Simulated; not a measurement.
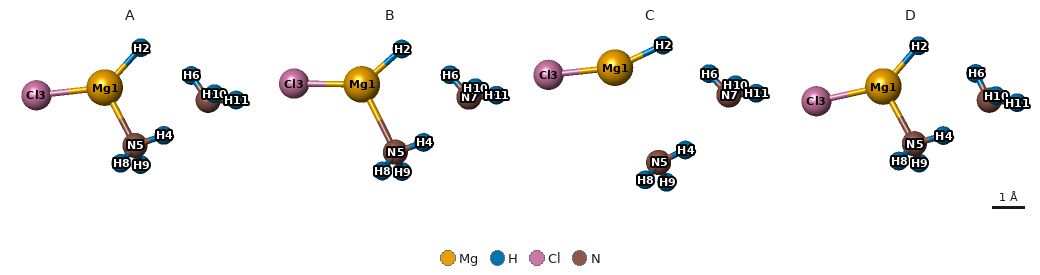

4 geometries from one relaxation of MgN2H7Cl, in shuffled order. A ball-and-stick model, seen from a free direction.

The run was meant to prepare an end point of a later path (reaction) calculation, from a guessed geometry; whether the relaxed structure still is that end point isn't judged here.

Theory: UKS B3LYP/6-31G*. Settings: collinear spin; force threshold 0.03 eV/Å; at most 50 steps.

Question: Put them in the order of the run, from the start to the converged end.

Answer: C, B, A, D. They are steps 0, 3, 6, 12, at +1.010 eV, +0.273 eV, +0.026 eV relative to the last. The atom that moves furthest after the best rigid fit is Cl3 (0.89 Å). By element the largest moves are Cl 0.89 Å, H 0.67 Å, Mg 0.66 Å, N 0.62 Å. Near-neighbour distances that change, for instance: Mg1–N5 3.401 → 2.152 Å, Mg1–H4 3.607 → 2.646 Å, Mg1–Cl3 2.222 → 2.257 Å, H4–N5 1.021 → 1.043 Å. New bonds form, among them: Mg1–N5 (3.40 → 2.15 Å). Among the angles between lasting bonds that change: H2–Mg1–Cl3 160.1° → 142.8°. Over 12 geometry steps the energy falls by 1.010 eV. Largest force component: 0.4 eV/Å at the start, 0.0061 eV/Å at the end.

Timing: the B3LYP/6-31G* relaxation behind this (11 atoms in its input) took 29 s on 2 threads of AMD EPYC 9R14 (Zen 4), with a peak memory of 0.24 GiB. Launch command: `dft run input.yaml --threads 2 --pin off --max-ram 3072MiB --backend cpu --events-out ev --progress --plain --runs-dir out`. The host was shared, and the program was a development build.
